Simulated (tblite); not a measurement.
Run report: SiNH4ClO, energy and gradient calculation

SiNH4ClO, multiplicity 3, computed with GFN1-xTB, U-SCC (tblite 0.8.0).

The geometry is that of the parent species in another charge or spin state. The geometry comes from this level: PBE0-D4/def2-TZVP.

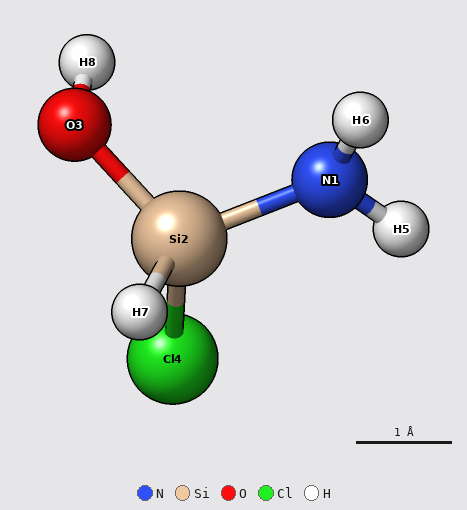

Figure 1. The structure as given in the input (ball-and-stick view, seen at a tilt; atoms are numbered from 1 in the order of the input). Bond lengths as drawn: Cl–Si 2.06 Å, H–N 1.01 Å, H–O 0.96 Å, H–Si 1.47 Å, N–Si 1.70 Å and O–Si 1.63 Å.

### Input file (xtb_job.py)
```python
import json
import numpy as np
from ase.io import read
from tblite.ase import TBLite
from ase.units import kJ, mol as mol_
from ase.units import Debye

molecule = read("geom.xyz")
start = molecule.get_positions()

molecule.calc = TBLite(
    method="GFN1-xTB",
    multiplicity=3,
    accuracy=0.1,
    spin_polarization=1.0,
)
print(f"E: {molecule.get_potential_energy() / (kJ / mol_):.6f} kJ/mol")
print(f"Dipole: {np.linalg.norm(molecule.get_dipole_moment()) / Debye:.4f} D")
for a, q in zip(molecule, molecule.get_charges()):
    print(f"{a.symbol}{a.index + 1} {q:+.4f}")
print("Forces (eV/angstrom):")
for a, F in zip(molecule, molecule.get_forces()):
    print(f"{a.symbol:<2} {F[0]:11.6f} {F[1]:11.6f} {F[2]:11.6f}")
json.dump(dict(energy=molecule.get_potential_energy(), forces=molecule.get_forces().tolist(), dipole=molecule.get_dipole_moment().tolist(), charges=molecule.get_charges().tolist(),
               symbols=molecule.get_chemical_symbols(), start=start.tolist(), final=molecule.positions.tolist()), open("results.json", "w"))
```

### File geom.xyz
```
8

N     -0.749800     0.885600    -0.289000
Si     0.524400    -0.226200    -0.115300
O      0.551300    -0.861300     1.386900
Cl     0.173100    -1.641600    -1.566900
H     -1.217200     0.998000    -1.172700
H     -0.806900     1.712400     0.283000
H      1.896700     0.277200    -0.308600
H     -0.279500    -1.201200     1.726700
```

Command:
```bash
python xtb_job.py
```

### What the program printed
```
------------------------------------------------------------
  cycle        total energy    energy error   density error
------------------------------------------------------------
      1     -15.91903988179  -1.6026737E+01   4.3241558E-01
      2     -15.96416670727  -4.5126825E-02   2.5933385E-01
      3     -15.80675524856   1.5741146E-01   2.7301792E-01
      4     -16.04243941885  -2.3568417E-01   1.1540867E-01
      5     -16.05730082787  -1.4861409E-02   8.3045065E-02
      6     -16.05130258347   5.9982444E-03   6.6048583E-02
      7     -16.06511432468  -1.3811741E-02   4.2568364E-02
      8     -16.06463121359   4.8311109E-04   4.6745155E-02
      9     -16.06482524134  -1.9402776E-04   2.6435004E-02
     10     -16.06551925380  -6.9401246E-04   1.2371656E-02
     11     -16.06576371355  -2.4445975E-04   2.5276500E-03
     12     -16.06577009058  -6.3770284E-06   1.4799668E-03
     13     -16.06577386411  -3.7735300E-06   2.9010287E-04
     14     -16.06577393702  -7.2915871E-08   1.0214369E-04
     15     -16.06577394589  -8.8709413E-09   6.6173732E-05
     16     -16.06577395257  -6.6743517E-09   1.7370677E-05
     17     -16.06577395285  -2.7712588E-10   5.7629851E-06
     18     -16.06577395282   2.5753621E-11   4.3795071E-06
     19     -16.06577395285  -3.2638781E-11   1.6253188E-06
------------------------------------------------------------

 total:                                   0.013 sec
E: -42180.683710 kJ/mol
Dipole: 3.2494 D
N1 -0.1132
Si2 +0.3908
O3 -0.5088
Cl4 -0.1565
H5 +0.0618
H6 -0.0190
H7 +0.0071
H8 +0.3378
Forces (eV/angstrom):
N    -2.922104    0.901870   -0.359126
Si    3.793899   -0.721760    0.036813
O    -0.595354   -0.571235   -0.065569
Cl    0.095640    0.227074    0.225025
H    -0.461079    0.672818   -0.237120
H    -0.049915    0.342245   -0.133412
H    -0.141175   -0.838087   -0.024492
H     0.280088   -0.012925    0.557881
```

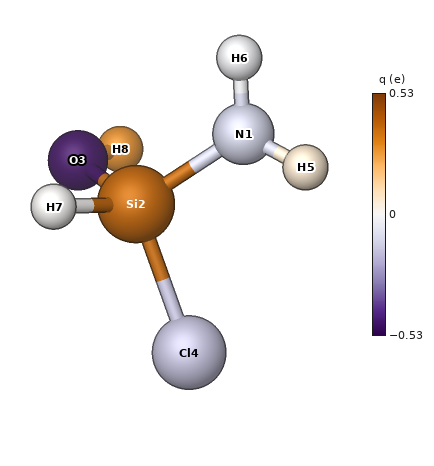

Figure 2. Mulliken charges, as the colour of each atom (ball-and-stick view, seen at a tilt; atoms are numbered from 1 in the order of the input). By element: N −0.11, Si +0.39, O −0.51, Cl −0.16 and H −0.02 to +0.34 e.

### Summary

| quantity | value |
| --- | --- |
| outcome | converged |
| total energy | −16.065774 hartree |
| largest force | 3.862 eV/Å |
| dipole moment | 3.25 D |
| hardware | 1 thread of Intel Xeon @ 2.70GHz, 189 GiB of memory available, shared host |
| wall time | 1 s |
| peak memory | 0.09 GiB |
